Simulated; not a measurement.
# Emission and its phonon sideband, S = 9.5

A model of a colour centre with displaced harmonic modes; the modes are chosen for illustration and stand for no material. The left panel shows two vibrations and how strongly an electronic transition excites each, the right one the spectrum that follows at 77 K. The transition without any vibration lies at 3.761 eV (dashed).

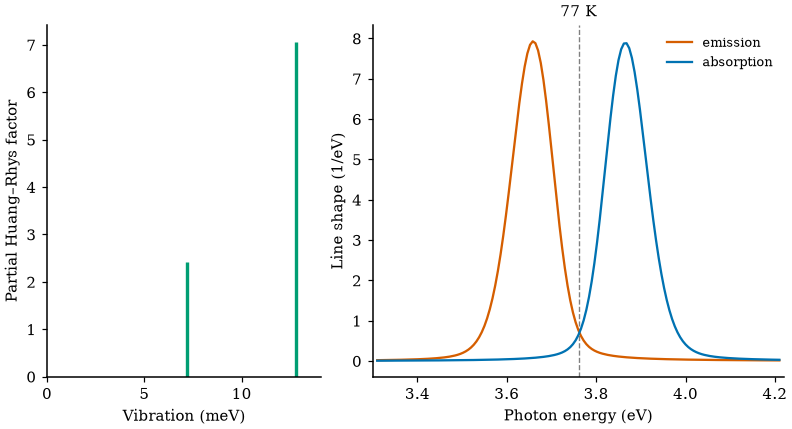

The Huang–Rhys factors add up to 9.47, the mean number of quanta that the transition leaves behind at low temperature. The mode at 12.8 meV carries the largest part of the relaxation energy, which is 0.11 eV in all. At absolute zero the zero-phonon line has a share exp(−9.47) = 7.7 × 10⁻⁵ of the line shape, before the factor of the photon energy that emission and absorption add, so the spectrum is all sideband. Emission peaks at 3.658 eV and absorption at 3.868 eV, on either side of the zero-phonon line.

Values given without a source come from calculations.

Run time: 0.16 s on 1 thread of Arm Neoverse N1, shared host (sum-sidebands (post-processing)).
